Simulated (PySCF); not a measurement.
**P$_{2}$H$_{2}$F$_{2}$: NMR shielding calculation**

- system: P$_{2}$H$_{2}$F$_{2}$
- method: GIAO WP04/pcSseg-2 NMR shielding, non-relativistic, IEF-PCM chloroform (PySCF 2.14.0)

The geometry comes from this level: PBE0-D3(BJ)/def2-TZVP. Figures and captions count atoms from 1; the log counts them from 0 in places.

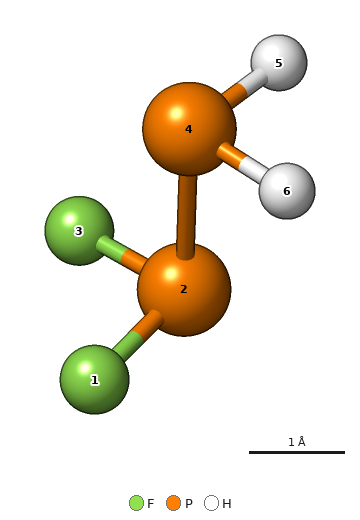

Figure 1. The input geometry (ball-and-stick view, seen at a tilt; atoms are numbered from 1 in the order of the input).

### Results in brief

| quantity | value |
| --- | --- |
| outcome | converged |
| total energy | −894.204835 hartree |
| HOMO | −8.31 eV |
| LUMO | −2.46 eV |
| dipole moment | 2.49 D |
| isotropic shielding, F | 288.6 to 288.8 ppm |
| isotropic shielding, P | −36.9 to 420.3 ppm |
| isotropic shielding, H | 29.1 ppm |
| hardware | 1 CPU thread, shared host |
| wall time | 7.4 s |
| peak memory | 0.78 GiB |

### Input
```
{"job": {"kind": "nmr", "xc": "WP04", "basis": "pcSseg-2", "pop": false, "solvent": "chloroform"}, "charge": 0, "multiplicity": 1}
F     -1.600329    -0.995015    -0.668381
P     -0.883719     0.404433    -0.415792
F     -1.573573     0.782982     0.967940
P      0.998371    -0.430047     0.440675
H      1.577623     0.868402     0.499525
H      1.506399    -0.660608    -0.868650
```

The first line tells a small driver script what to run in PySCF; the rest is the geometry in Å.

Launch command:
```bash
OMP_NUM_THREADS=1 python <driver script> task.json out
```

### What the program printed
```
coarse grid: 6664 points
cycle   1  E = -894.0306343340  dE =  3.828e-01  |g| = 1.120e+00  |ddm| = 1.873e+00
cycle   2  E = -893.5805987719  dE =  4.500e-01  |g| = 2.036e+00  |ddm| = 1.211e+00
cycle   3  E = -894.2041942105  dE = -6.236e-01  |g| = 1.148e-01  |ddm| = 8.554e-01
cycle   4  E = -894.2064535371  dE = -2.259e-03  |g| = 4.264e-02  |ddm| = 1.397e-01
cycle   5  E = -894.2068295980  dE = -3.761e-04  |g| = 1.146e-02  |ddm| = 5.161e-02
cycle   6  E = -894.2068590033  dE = -2.941e-05  |g| = 2.615e-03  |ddm| = 1.462e-02
cycle   7  E = -894.2068604481  dE = -1.445e-06  |g| = 6.652e-04  |ddm| = 2.784e-03
final grid: 57808 points
cycle   8  E = -894.2048344939  dE = -3.858e-05  |g| = 2.239e-03  |ddm| = 1.879e-02
cycle   9  E = -894.2048340064  dE =  4.874e-07  |g| = 2.677e-03  |ddm| = 2.308e-03
cycle  10  E = -894.2048350496  dE = -1.043e-06  |g| = 5.806e-04  |ddm| = 1.466e-03
cycle  11  E = -894.2048350949  dE = -4.533e-08  |g| = 1.283e-04  |ddm| = 2.747e-04
cycle  12  E = -894.2048350982  dE = -3.328e-09  |g| = 3.150e-05  |ddm| = 1.413e-04
cycle  13  E = -894.2048350985  dE = -2.317e-10  |g| = 1.284e-05  |ddm| = 4.009e-05
```

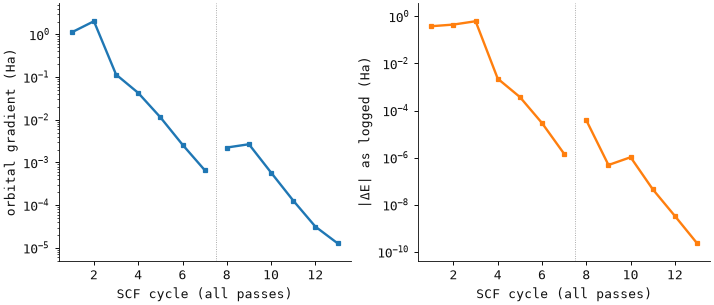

Figure 2. Convergence of the self-consistent field: orbital gradient and size of the energy change against the SCF cycle. The dotted line marks the change from a coarse to the final integration grid. The first 7 cycles use a coarse grid, the final grid takes over at cycle 8, and the field converges after 13 cycles in all.

```
converged SCF energy = -894.2048350985

GIAO shielding tensors (ppm)
atom      isotropic    diamagn.    paramagn.     s11        s22        s33       span
  0 F      288.777     472.986    -184.209    132.980    263.163    470.186    337.206
  1 P      -36.871     961.945    -998.816   -236.162   -106.812    232.360    468.521
  2 F      288.570     472.943    -184.373    132.378    264.833    468.498    336.120
  3 P      420.302     968.706    -548.404    359.871    367.818    533.216    173.345
  4 H       29.124      29.855      -0.731     25.838     27.136     34.398      8.560
  5 H       29.161      29.879      -0.718     25.841     27.250     34.392      8.551
```

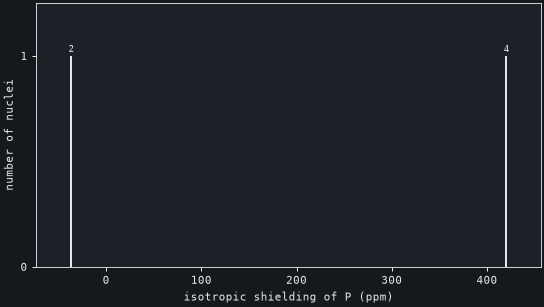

Figure 3. Isotropic shieldings of the phosphorus nuclei in this fixed geometry, labelled by atom number; shielding grows to the right, so chemical shift grows to the left. The least shielded is P2 (−36.9 ppm), the most shielded P4 (420.3 ppm).

Hardware used: one thread of Intel Xeon 6975P-C. The machine was shared with other jobs.
